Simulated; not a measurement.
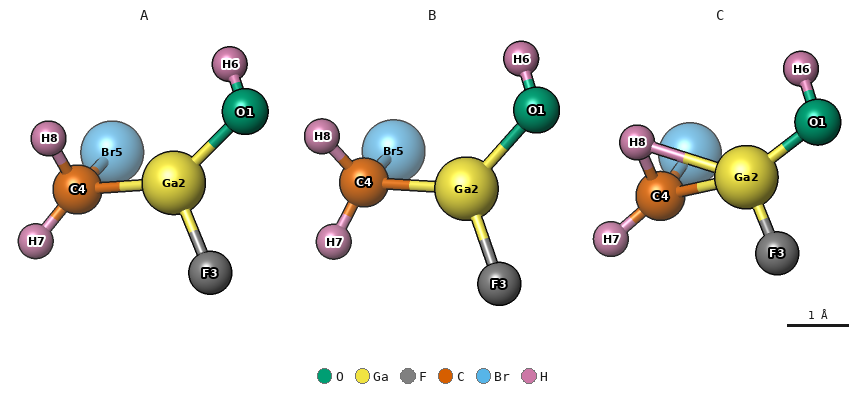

3 geometries from one relaxation of CH3BrFGaO (coarse preliminary run), in shuffled order. Style: ball-and-stick. Shown from a free direction.

The start comes from a force field.

The calculation used RKS PBE-D4/def2-SVP. Settings: force threshold 0.03 eV/Å; at most 200 steps.

> Order the frames from highest to lowest energy.

C, A, B. They are steps 0, 2, 9, at +8.121 eV, +0.685 eV relative to the last. The energy falls by 8.121 eV in 8 accepted moves (9 points after the start). Largest force component: 33 eV/Å at the start, 0.025 eV/Å at the end. The line search rejected the trial step at point 4 of the run, counted from 0. The atom that moves furthest after the best rigid fit is F3 (0.61 Å). By element the largest moves are F 0.61 Å, H 0.51 Å, C 0.26 Å, Ga 0.25 Å, O 0.23 Å, Br 0.18 Å. Among the contacts that change: Ga2–H8 1.962 → 2.622 Å, Ga2–F3 1.375 → 1.767 Å, O1–Ga2 1.531 → 1.792 Å, Ga2–C4 1.823 → 1.972 Å. Bond angles that change, for instance: Ga2–C4–H8 79.4° → 113.9°, Ga2–C4–H7 138.8° → 111.7°, O1–Ga2–C4 146.7° → 129.4°.

Cost: the run behind this (8 atoms in its input) took 19 s of wall time on 4 threads of Arm Neoverse V1. The command was `dft run in.yaml --threads 4 --pin off --events-out ev --progress --plain --max-ram 10444MiB`. The host was shared with other jobs. The program was a development build.
